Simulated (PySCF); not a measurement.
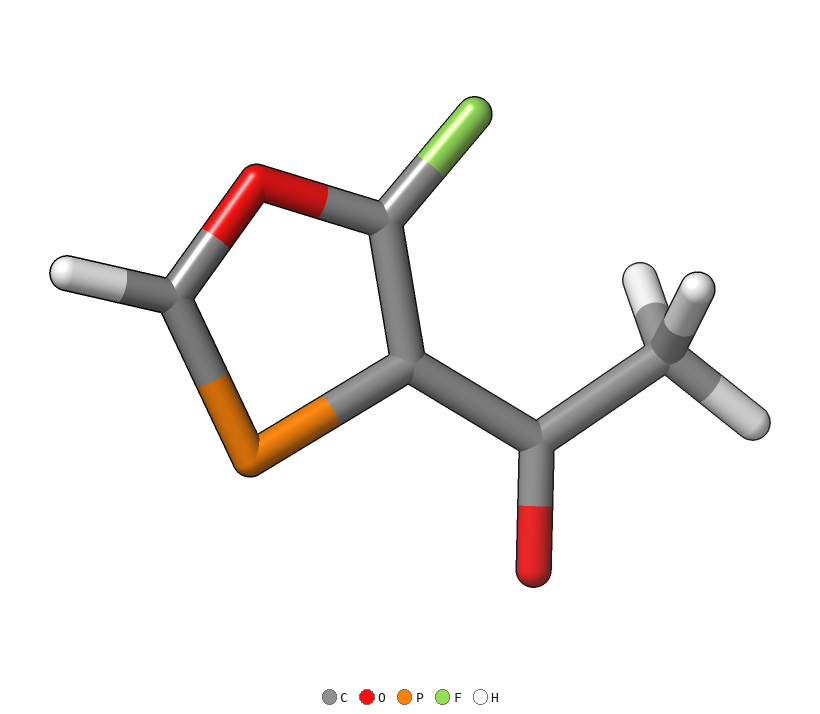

Rendered structure (stick style).

The geometry was computed by an optimisation with GFN2-xTB. No frequency run is at hand to confirm it as a minimum.

**What is the molecular formula?**

C5H4FO2P, 13 atoms: 5 carbon, 4 hydrogen, 1 fluorine, 2 oxygen and 1 phosphorus.

**Write the SMILES.**

CC(=O)c1pcoc1F

**What is the point group of this geometry?**

Cs.

**Count the bonded pairs by element.**

4 C–H, 3 C–C, 3 C–O, 2 C–P, 1 C–F.

The parts below concern this one geometry. Atoms keep their numbers from picture to picture.

**Shape**

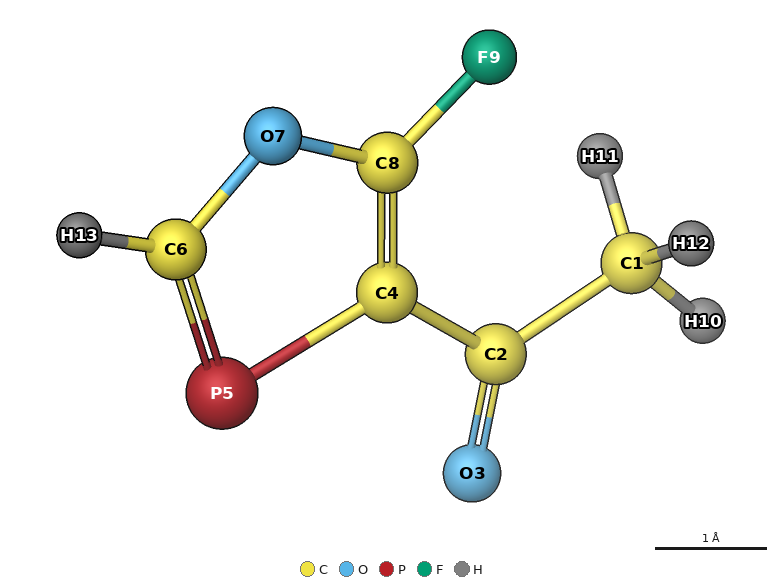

The atoms are numbered. No frequency run is at hand to confirm it as a minimum.

Give these bond angles: C1–C2–O3, C1–C2–C4, C2–C1–H10, C2–C4–C8, O3–C2–C4, C4–P5–C6, C4–C8–F9, P5–C4–C8, P5–C6–O7, P5–C6–H13, C6–O7–C8, O7–C8–F9.

```json
{"angle": "C1–C2–O3", "degrees": "123.9"}
{"angle": "C1–C2–C4", "degrees": "117.0"}
{"angle": "C2–C1–H10", "degrees": "109.7"}
{"angle": "C2–C4–C8", "degrees": "130.5"}
{"angle": "O3–C2–C4", "degrees": "119.1"}
{"angle": "C4–P5–C6", "degrees": "86.9"}
{"angle": "C4–C8–F9", "degrees": "128.2"}
{"angle": "P5–C4–C8", "degrees": "109.3"}
{"angle": "P5–C6–O7", "degrees": "116.5"}
{"angle": "P5–C6–H13", "degrees": "129.3"}
{"angle": "C6–O7–C8", "degrees": "110.1"}
{"angle": "O7–C8–F9", "degrees": "114.6"}
```

**Dipole moment**

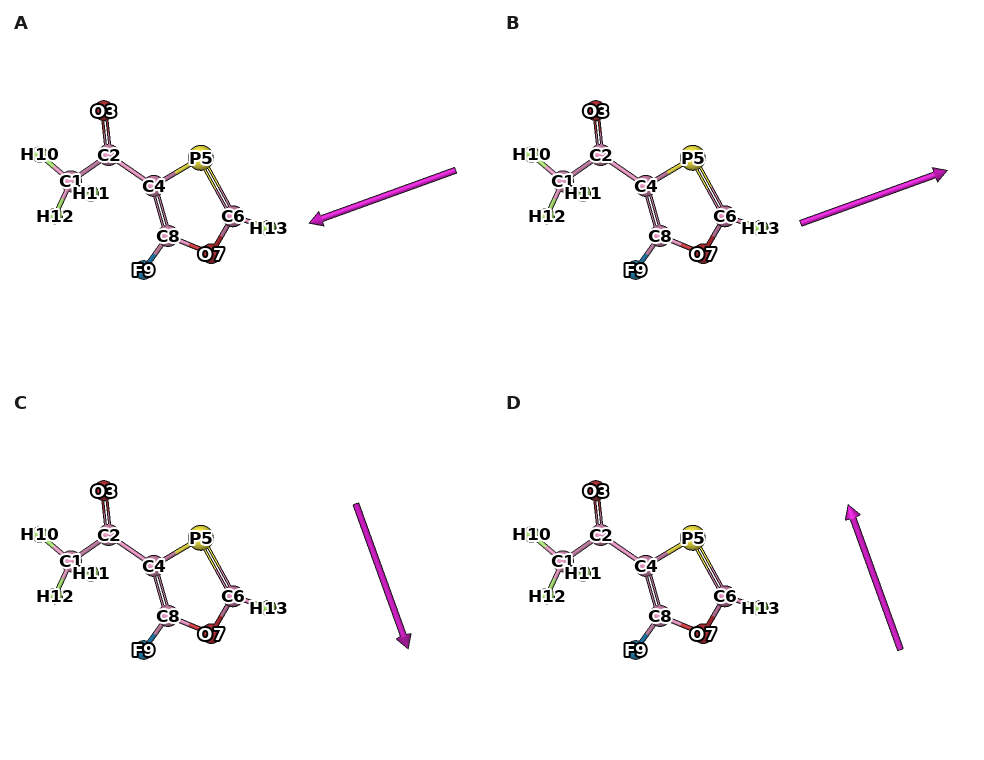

The same molecule four times, each with an arrow. No frequency run is at hand to confirm it as a minimum. Method: B3LYP/pcJ-1, gas phase (PySCF 2.14.0).

**Which arrow points along the dipole moment, from the negative to the positive end?**

C. The dipole moment is 2.66 D; it points from the side of O3 to the side of O7, F9 (the outermost atoms at the two ends).

**Spin–spin coupling**

No frequency run is at hand to confirm it as a minimum. Properties computed with B3LYP/pcJ-1 indirect spin-spin coupling, non-relativistic, gas phase (PySCF 2.14.0). Isotopes: 13C, 19F, 1H, 17O, 31P.

Give the spin–spin coupling constants of these pairs, with the number of bonds between them: P5/C6, C2/P5, P5/H13, P5/O7, P5/C8, O7/F9, C1/P5, C2/F9, O3/P5, C6/F9.

```csv
pair,bonds apart,J (Hz)
"P5, C6",1,−66.4
"C2, P5",2,17.1
"P5, H13",2,40.5
"P5, O7",2,15.8
"P5, C8",2,−5.4
"O7, F9",2,−20.6
"C1, P5",3,0.6
"C2, F9",3,−6.3
"O3, P5",3,−14.1
"C6, F9",3,3.5
```

Density functionals are unreliable for couplings to fluorine, so those rows may be far off.

**Quadrupole coupling**

No frequency run is at hand to confirm it as a minimum. Electric field gradients from the ground-state density, B3LYP/pcJ-1 (PySCF 2.14.0), non-relativistic apart from any core potentials.

Give the largest field-gradient component, the quadrupole coupling constant and the asymmetry for 17O at O3 (Q = −25.6 mb), 17O at O7 (Q = −25.6 mb), 2H at H10 (Q = 2.86 mb), 2H at H11 (Q = 2.86 mb).

```
atom  V_zz (a.u.)  e²qQ/h (MHz)     η
  O3       −1.958         11.78  0.42
  O7        1.456         −8.76  0.01
 H10        0.301         0.202  0.02
 H11        0.301         0.202  0.05
```

The geometry is semi-empirical. Around P such bond lengths and angles can be off by a tenth of an ångström or more and by several degrees, and values that hang on the shape move with them.

Timing: the B3LYP/pcJ-1 indirect spin-spin coupling run behind this (13 atoms in its input) took 94 s of wall time on one thread (processor not recorded).
